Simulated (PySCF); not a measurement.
## Electronic structure of C₄H₁₂Si (SMILES CC(C)(C)[SiH3]) in real space

```xyz
17

C    -0.5257   -0.8417    1.2060
C    -0.0829   -0.0342   -0.0151
C    -0.0698   -0.9566   -1.2352
C    -1.0961    1.0856   -0.2570
Si    1.6618    0.7037    0.2784
H    -1.5175   -1.2650    1.0438
H    -0.5680   -0.2132    2.0937
H     0.1631   -1.6618    1.4003
H     0.2240   -0.4132   -2.1313
H    -1.0616   -1.3771   -1.4051
H     0.6258   -1.7814   -1.0919
H    -2.0905    0.6705   -0.4246
H    -1.1500    1.7537    0.6004
H    -0.8249    1.6739   -1.1317
H     1.6228    1.5840    1.4480
H     2.6131   -0.3847    0.5130
H     2.0693    1.4695   -0.9014
```

Geometry: GFN2-xTB.

Method: PBE0/pcSseg-1, SCF density, gas phase, non-relativistic in PySCF 2.14.0.

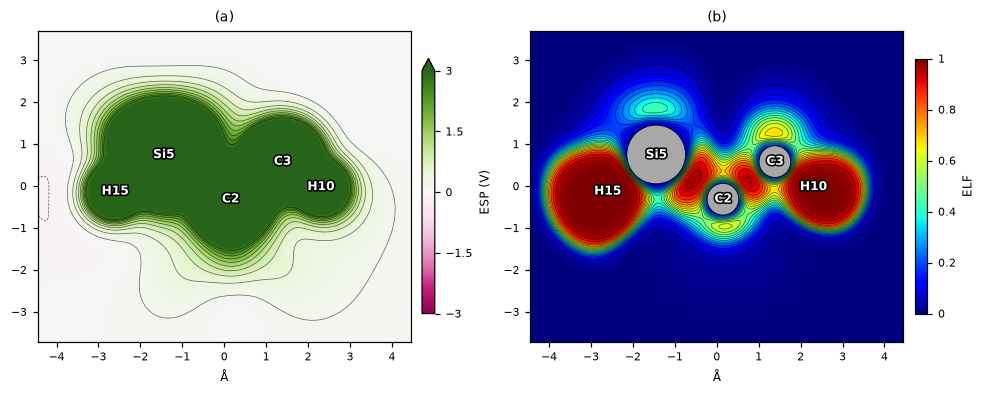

Figure 1. (a) electrostatic potential; (b) electron localisation function on the plane of atoms C2, C3 and H10. Grey discs cover the atomic cores in the ELF map.

> What does the map show?

- Atoms in the plane: C, Si and H.
- C–C (1.53 Å): the ELF peaks at about 0.95 between the atoms; a covalent bond.
- C–Si (1.92 Å): the ELF peaks at about 0.95 between the atoms, as expected for a covalent bond.
- C–H (1.09 Å): the ELF climbs to about 1 towards the hydrogen, as it does in any bond to H; an ordinary covalent bond to hydrogen.
- Si–H (1.46 Å): the ELF climbs to about 1 towards the hydrogen.
- The potential has no marked negative region in this plane.

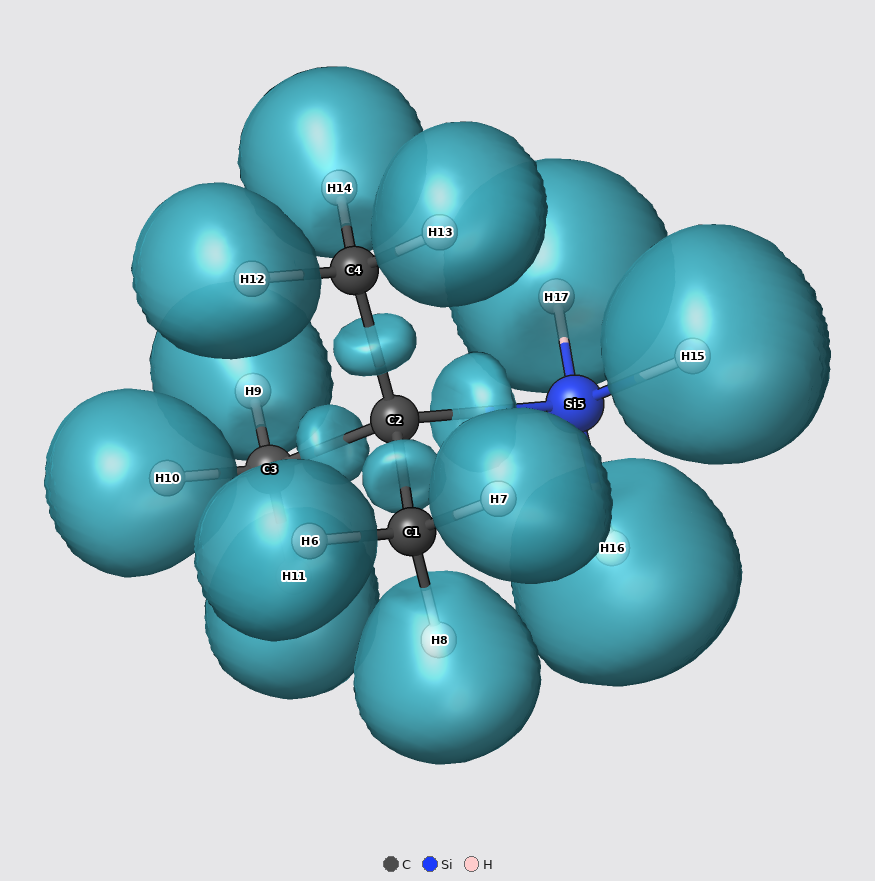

Figure 2. Isosurface of the ELF at 0.85 (cyan), seen at a tilt. Core shells and regions of very low density are left out.

> Identify the bonds, lone pairs and shells in this picture.

At this value the surface marks out three regions between bonded C–C atoms (shared pairs), one region between bonded C–Si atoms (shared pairs) and twelve regions around hydrogen nuclei.

Timing: the PBE0/pcSseg-1 NMR shielding run behind this (17 atoms in its input) needed 21 s of wall time on one thread of Intel Xeon Platinum 8488C, with a peak memory of 0.73 GiB. The host was shared with other jobs.
